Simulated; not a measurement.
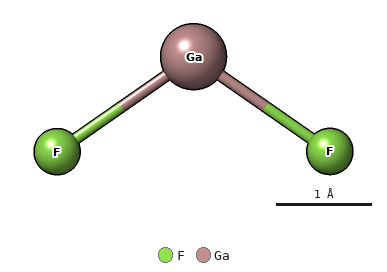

Fig. 1: The structure as given in the input (ball-and-stick view, seen at a tilt). Sticks mark near contacts. Bond lengths as drawn: F–Ga 1.75 Å.

**Geometry relaxation, with input and output: GaF$_{2}$**

System: GaF$_{2}$, multiplicity 2.
Method: B3LYP/def2-SVP, UKS.

Figures and captions count atoms from 1; the log counts them from 0 in places.

**The program's output**
```
The last accepted step is kept in runs//last_step.txt (removed where the run ends without a failure and the disk answers)
Functional definition: B3LYP
  name "B3LYP"
  parameter a0 = 0.2
  parameter ax = 0.72
  parameter ac = 0.81
  exchange = (1 - a0 - ax)*slater_x + ax*b88_x + a0*exact_x
  correlation = (1 - ac)*vwn_rpa_c + ac*lyp_c
615 factors; integrals over basis functions are off by at most 3.3e-4 eV
mean field evaluation 1: about -57798.2153 eV, gradient 3.8e1 eV
mean field evaluation 2: about -57773.7106 eV, gradient 9.3e1 eV
mean field evaluation 4: about -57803.0828 eV, gradient 2.4e0 eV
mean field evaluation 8: about -57803.1019 eV, gradient 7.7e-2 eV
mean field evaluation 16: about -57803.1019 eV, gradient 2.0e-5 eV
mean field -57803.10194929 eV, -2124.2248162867 hartree, gradient 2.0e-5 eV, S^2 0.751833; 0 other end points of the search recorded, 0 dependent functions left out
the calculation of the forces begins
reference -57803.10213571 eV, -2124.2248231375 hartree; 25, 24 occupied and 35, 36 virtual orbitals, 615 factors
relax step   1: F+E_penalty+E_count = -57803.10194929 eV  Δ(F+E_penalty+E_count) = +0.000e0 eV  max|allowed force component| = 3.845e-1 eV/Å  Δτ_max = 0.0000 Å  (28 SCF iters, accepted)
these checks for a lower state are left out or cut short: starts, cluster_reference, orbital_swaps, neighbouring_geometries, increment
615 factors; integrals over basis functions are off by at most 3.3e-4 eV
mean field -57803.12120557 eV, -2124.2255239419 hartree, gradient 7.5e-5 eV, S^2 0.751911; 0 other end points of the search recorded, 0 dependent functions left out
the calculation of the forces begins
reference -57803.12139185 eV, -2124.2255307875 hartree; 25, 24 occupied and 35, 36 virtual orbitals, 615 factors
relax step   2: F+E_penalty+E_count = -57803.12120557 eV  Δ(F+E_penalty+E_count) = -1.926e-2 eV  max|allowed force component| = 1.620e-1 eV/Å  Δτ_max = 0.0363 Å  (28 SCF iters, accepted)
these checks for a lower state are left out or cut short: starts, cluster_reference, orbital_swaps, neighbouring_geometries, increment
615 factors; integrals over basis functions are off by at most 3.3e-4 eV
mean field -57803.12783741 eV, -2124.2257676577 hartree, gradient 8.6e-5 eV, S^2 0.751992; 0 other end points of the search recorded, 0 dependent functions left out
the calculation of the forces begins
reference -57803.12802355 eV, -2124.2257744982 hartree; 25, 24 occupied and 35, 36 virtual orbitals, 615 factors
relax step   3: F+E_penalty+E_count = -57803.12783741 eV  Δ(F+E_penalty+E_count) = -6.632e-3 eV  max|allowed force component| = 2.724e-3 eV/Å  Δτ_max = 0.0403 Å  (29 SCF iters, accepted)
615 factors; integrals over basis functions are off by at most 3.3e-4 eV
mean field evaluation 32: about -57798.2249 eV, gradient 3.8e1 eV
```

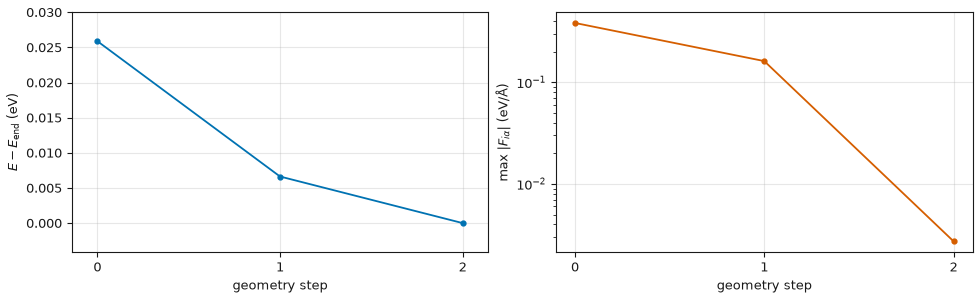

Fig. 2: Progress of the relaxation, step by step (the first geometry is step 0 here and step 1 in the log).

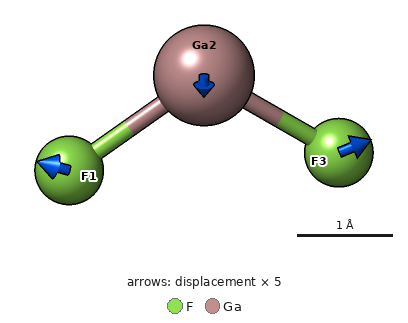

Fig. 3: The starting structure with the displacements as blue arrows, magnified 5 times (ball-and-stick view, seen at a tilt). The two geometries are laid on each other by the best rigid fit. After 2 geometry steps the energy has fallen by 0.026 eV. The largest force component goes from 0.38 to 0.0027 eV/Å. The largest moves after the best rigid fit, 0.077 Å, are those of F1 and F3. Largest moves by element: F 0.077 Å, Ga 0.053 Å. Among the contacts that change: F1–Ga2 1.750 → 1.766 Å. Among the angles that change: F1–Ga2–F3 110.4° → 117.3°. (Atoms are counted from 1 in the order of the input.)

```
mean field -57803.12783741 eV, -2124.2257676577 hartree, gradient 8.6e-5 eV, S^2 0.751992; 1 other end points of the search recorded, 0 dependent functions left out
the calculation of the forces begins
reference -57803.12802355 eV, -2124.2257744982 hartree; 25, 24 occupied and 35, 36 virtual orbitals, 615 factors
Total energy: -57803.12802355 eV, -2124.2257744982 hartree
Atom 0 at     0.273389    -1.706125     2.081913 Å, force     0.002724    -0.000910    -0.001084 eV/Å
Atom 1 at     0.780151    -0.909036     0.589564 Å, force    -0.001856     0.002336    -0.001552 eV/Å
Atom 2 at     2.338559    -1.383439    -0.092777 Å, force    -0.000867    -0.001425     0.002636 eV/Å
Dipole moment:    -0.269063     0.325309    -0.207237 e Å
```

**Trajectory as extended XYZ (Å, eV, eV/Å), 3 frames, from step=1 to step=3**
```
3
Properties=species:S:1:pos:R:3:forces:R:3 step=1 energy=-57803.10195
F     0.3377   -1.7169    2.0420   -0.2663  -0.1157   0.3793
Ga    0.7498   -0.8722    0.5660   -0.1182   0.1345  -0.0799
F     2.3046   -1.4095   -0.0293    0.3845  -0.0188  -0.2995
3
Properties=species:S:1:pos:R:3:forces:R:3 step=2 energy=-57803.12121
F     0.3076   -1.7125    2.0616   -0.1302  -0.0388   0.1618
Ga    0.7630   -0.8882    0.5763   -0.0318   0.0343  -0.0189
F     2.3215   -1.3978   -0.0592    0.1620   0.0045  -0.1428
3
Properties=species:S:1:pos:R:3:forces:R:3 step=3 energy=-57803.12784
F     0.2734   -1.7061    2.0819    0.0027  -0.0009  -0.0011
Ga    0.7802   -0.9090    0.5896   -0.0019   0.0023  -0.0016
F     2.3386   -1.3834   -0.0928   -0.0009  -0.0014   0.0026
```

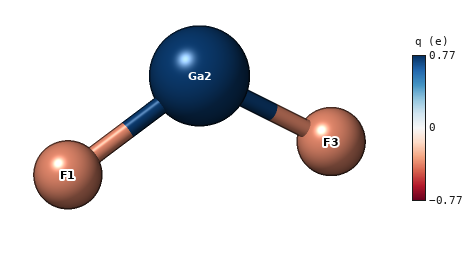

Fig. 4: Mulliken charges, as the colour of each atom (ball-and-stick view, seen at a tilt; atoms are numbered from 1 in the order of the input). By element: F −0.37 and Ga +0.73 e.

The run was set up as follows.

**Input file**
```yaml
crystal:
  periodic: [false, false, false]
  atoms:
    - {symbol: F, position_ang: [0.337700, -1.716900, 2.042000]}
    - {symbol: Ga, position_ang: [0.749800, -0.872200, 0.566000]}
    - {symbol: F, position_ang: [2.304600, -1.409500, -0.029300]}
basis:
  gaussian:
    orbitals: def2-SVP
magnetization:
  spin_polarized: true
  initial_magnetization: 1
hamiltonian:
  xc: {name: B3LYP}
relax: {}
```

Launch command:
```bash
dft run molecule.yaml --threads 1 --pin off --max-ram 3480MiB --events-out events.jsonl --progress --plain --runs-dir runs
```

**Summary**

- outcome: converged
- total energy: −2124.225774 hartree
- basis functions: 60
- largest force: 0.003 eV/Å
- ⟨S²⟩: 0.752
- SCF solution under orbital rotations: stable
- dipole moment: 2.26 D
- hardware: 1 thread of Arm Neoverse V1, 24 GiB of memory available, shared host
- wall time: 9.3 s
- peak memory: 0.15 GiB
